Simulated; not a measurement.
## NiF4: geometry relaxation

NiF4, multiplicity 3, SMILES [F][Ni]([F])([F])[F], computed with UKS PBE0-D4/def2-TZVPP.

Figures and captions count atoms from 1; the log counts them from 0 in places.

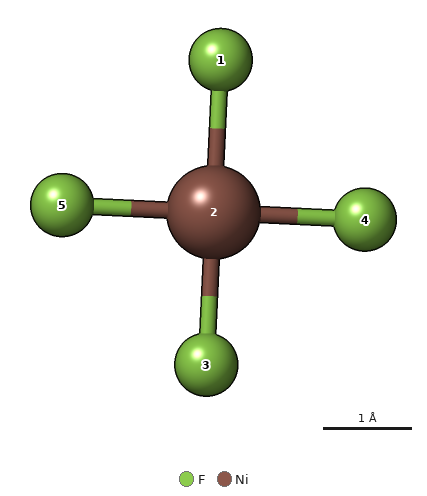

Figure 1. The structure as given in the input (ball-and-stick view, seen on its broad side; atoms are numbered from 1 in the order of the input). Sticks mark near contacts. Bond lengths as drawn: F–Ni 1.74 Å.

### The input
```yaml
crystal:
  periodic: [false, false, false]
  atoms:
    - { symbol: F, position_ang: [-0.42767636, 1.66748203, -0.24357905] }
    - { symbol: Ni, position_ang: [1.709e-05, 2.886e-05, 2.052e-05] }
    - { symbol: F, position_ang: [0.42771236, -1.66742622, 0.24359919] }
    - { symbol: F, position_ang: [-1.66290405, -0.45827781, -0.21748598] }
    - { symbol: F, position_ang: [1.66294097, 0.45833314, 0.21751532] }
magnetization:
  spin_polarized: true
  initial_magnetization: 2
basis:
  gaussian: { orbitals: def2-TZVPP }
hamiltonian:
  xc: pbe0
  dispersion: d4
relax:
  f_tol: 0.002
  max_steps: 150
```

Machine: 4 threads of Arm Neoverse V2, 24 GiB of memory available, shared host.

Launched with:
```bash
dft run input.yaml --threads 4 --pin off --max-ram 10240MiB --backend cpu --events-out ev --progress --plain --runs-dir out
```

### Log
```
The last accepted step is kept in [file] (removed where the run ends without a failure and the disk answers)
Engine: dft, aarch64-unknown-linux-gnu
Functional definition: PBE0
  parameter a = 0.25
  parameter kappa = 0.804
  parameter beta = 0.06672455060314922
  exchange = (1 - a)*pbe_x(kappa = kappa, mu = beta*pi^2/3) + a*exact_x
  correlation = pbe_c(beta = beta)
1184 factors; their error is unknown
mean field evaluation 1: about -51881.9383 eV, gradient 7.9e1 eV
mean field evaluation 2: about -51718.0341 eV, gradient 2.9e2 eV
mean field evaluation 4: about -51889.0227 eV, gradient 4.9e1 eV
mean field evaluation 8: about -51896.3514 eV, gradient 5.4e-1 eV
mean field evaluation 16: about -51896.4953 eV, gradient 5.5e-2 eV
mean field evaluation 32: about -51896.5326 eV, gradient 9.5e-1 eV
mean field evaluation 64: about -51896.6374 eV, gradient 5.6e0 eV
mean field -51896.81123591 eV, -1907.1726359975 hartree, gradient 3.7e-7 eV, S^2 2.026121; 5 other end points of the search recorded, 0 dependent functions left out
the calculation of the forces begins
reference -51896.81125625 eV, -1907.1726367452 hartree; 33, 31 occupied and 155, 157 virtual orbitals, 1184 factors
relax step   1: F+E_penalty+E_count = -51896.87422158 eV  Δ(F+E_penalty+E_count) = +0.000e0 eV  max|allowed force component| = 1.095e0 eV/Å  Δτ_max = 0.0000 Å  (388 SCF iters, accepted)
these checks for a lower state are left out or cut short: starts, cluster_reference, orbital_swaps, neighbouring_geometries, increment
1184 factors; their error is unknown
mean field -51896.88364766 eV, -1907.1752970805 hartree, gradient 2.4e-6 eV, S^2 2.023100; 0 other end points of the search recorded, 0 dependent functions left out
the calculation of the forces begins
reference -51896.88366838 eV, -1907.1752978417 hartree; 33, 31 occupied and 155, 157 virtual orbitals, 1184 factors
relax step   2: F+E_penalty+E_count = -51896.94697533 eV  Δ(F+E_penalty+E_count) = -7.275e-2 eV  max|allowed force component| = 6.154e-1 eV/Å  Δτ_max = 0.0203 Å  (75 SCF iters, accepted)
these checks for a lower state are left out or cut short: starts, cluster_reference, orbital_swaps, neighbouring_geometries, increment
1184 factors; their error is unknown
mean field evaluation 96: about -51896.9126 eV, gradient 2.7e-5 eV
mean field -51896.91255503 eV, -1907.1763594066 hartree, gradient 1.2e-5 eV, S^2 2.020166; 0 other end points of the search recorded, 0 dependent functions left out
the calculation of the forces begins
reference -51896.91257620 eV, -1907.1763601847 hartree; 33, 31 occupied and 155, 157 virtual orbitals, 1184 factors
relax step   3: F+E_penalty+E_count = -51896.97630191 eV  Δ(F+E_penalty+E_count) = -2.933e-2 eV  max|allowed force component| = 7.090e-2 eV/Å  Δτ_max = 0.0250 Å  (71 SCF iters, accepted)
these checks for a lower state are left out or cut short: starts, cluster_reference, orbital_swaps, neighbouring_geometries, increment
1184 factors; their error is unknown
mean field -51896.91295049 eV, -1907.1763739395 hartree, gradient 4.7e-6 eV, S^2 2.020424; 0 other end points of the search recorded, 0 dependent functions left out
the calculation of the forces begins
reference -51896.91297162 eV, -1907.1763747159 hartree; 33, 31 occupied and 155, 157 virtual orbitals, 1184 factors
relax step   4: F+E_penalty+E_count = -51896.97665613 eV  Δ(F+E_penalty+E_count) = -3.542e-4 eV  max|allowed force component| = 1.844e-3 eV/Å  Δτ_max = 0.0025 Å  (75 SCF iters, accepted)
1184 factors; their error is unknown
mean field evaluation 128: about -51896.4518 eV, gradient 2.3e-1 eV
mean field evaluation 160: about -51896.6082 eV, gradient 1.1e0 eV
```

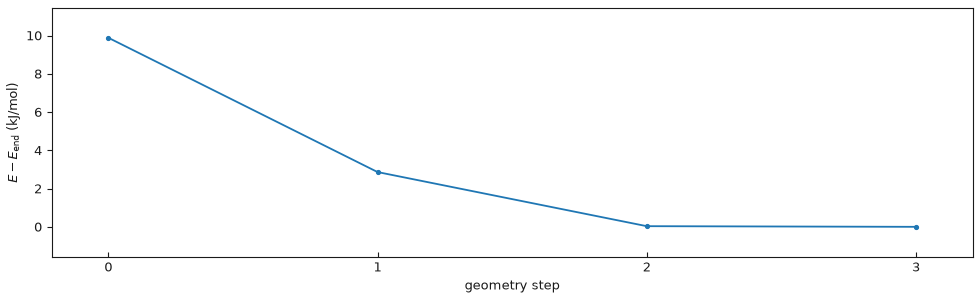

Figure 2. Progress of the relaxation, step by step (the first geometry is step 0 here and step 1 in the log).

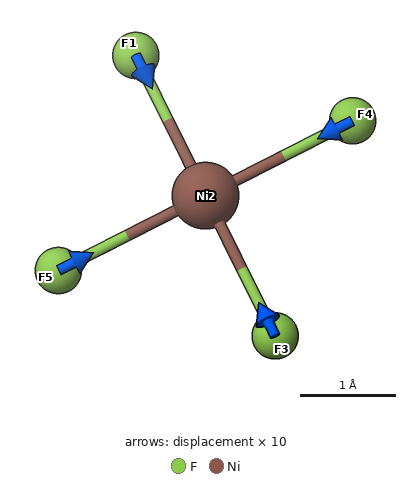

Figure 3. The starting structure with the displacements as blue arrows, magnified 10 times (ball-and-stick view, seen at a tilt). The two geometries are laid on each other by the best rigid fit. The largest moves after the best rigid fit, 0.043 Å, are those of F1, F3, F4 and F5. Ni stays in place. Among the contacts that change: F1–Ni2 1.739 → 1.696 Å. After 3 geometry steps the energy has fallen by 9.88 kJ/mol. Largest force component: 1.1 eV/Å at the start, 0.0018 eV/Å at the end. (Atoms are counted from 1 in the order of the input.)

```
mean field -51896.91295049 eV, -1907.1763739395 hartree, gradient 4.7e-6 eV, S^2 2.020424; 6 other end points of the search recorded, 0 dependent functions left out
the calculation of the forces begins
reference -51896.91297162 eV, -1907.1763747159 hartree; 33, 31 occupied and 155, 157 virtual orbitals, 1184 factors
Total energy: -51896.97667726 eV, -1907.1787158549 hartree
Atom 0 at    -0.417151     1.626448    -0.237584 Å, force     0.000473    -0.001844     0.000271 eV/Å
Atom 1 at     0.000018     0.000028     0.000016 Å, force     0.000002    -0.000001    -0.000011 eV/Å
Atom 2 at     0.417187    -1.626392     0.237605 Å, force    -0.000473     0.001844    -0.000268 eV/Å
Atom 3 at    -1.621982    -0.446999    -0.212132 Å, force     0.001838     0.000507     0.000245 eV/Å
Atom 4 at     1.622018     0.447055     0.212165 Å, force    -0.001840    -0.000506    -0.000236 eV/Å
Dipole moment:    -0.000000     0.000000     0.000002 e Å
```

### Trajectory as extended XYZ (Å, eV, eV/Å), 4 frames, from step=1 to step=4
```
5
Properties=species:S:1:pos:R:3:forces:R:3 step=1 energy=-51896.87422
F    -0.4277    1.6675   -0.2436    0.2809  -1.0952   0.1600
Ni    0.0000    0.0000    0.0000    0.0000   0.0000  -0.0001
F     0.4277   -1.6674    0.2436   -0.2809   1.0952  -0.1600
F    -1.6629   -0.4583   -0.2175    1.0922   0.3010   0.1429
F     1.6629    0.4583    0.2175   -1.0922  -0.3010  -0.1428
5
Properties=species:S:1:pos:R:3:forces:R:3 step=2 energy=-51896.94697
F    -0.4227    1.6480   -0.2407    0.1578  -0.6154   0.0899
Ni    0.0000    0.0000    0.0000    0.0000   0.0000   0.0000
F     0.4227   -1.6480    0.2408   -0.1578   0.6154  -0.0899
F    -1.6435   -0.4529   -0.2150    0.6137   0.1691   0.0803
F     1.6436    0.4530    0.2150   -0.6137  -0.1691  -0.0803
5
Properties=species:S:1:pos:R:3:forces:R:3 step=3 energy=-51896.97630
F    -0.4165    1.6241   -0.2372   -0.0182   0.0709  -0.0104
Ni    0.0000    0.0000    0.0000    0.0000   0.0000   0.0000
F     0.4166   -1.6240    0.2373    0.0182  -0.0709   0.0104
F    -1.6196   -0.4463   -0.2118   -0.0707  -0.0195  -0.0092
F     1.6197    0.4464    0.2119    0.0707   0.0195   0.0093
5
Properties=species:S:1:pos:R:3:forces:R:3 step=4 energy=-51896.97666
F    -0.4172    1.6264   -0.2376    0.0005  -0.0018   0.0003
Ni    0.0000    0.0000    0.0000    0.0000   0.0000   0.0000
F     0.4172   -1.6264    0.2376   -0.0005   0.0018  -0.0003
F    -1.6220   -0.4470   -0.2121    0.0018   0.0005   0.0002
F     1.6220    0.4471    0.2122   -0.0018  -0.0005  -0.0002
```

### Summary

- outcome: converged
- total energy: −51896.9767 eV
- mean-field energy: −51896.9130 eV
- ⟨S²⟩: 2.020
- SCF solution under orbital rotations: stable
- largest force (length of the vector) at the end: 0.002 eV/Å
- wall time: 95 s (CPU time 6.2 min)
- peak memory: 0.9 GiB
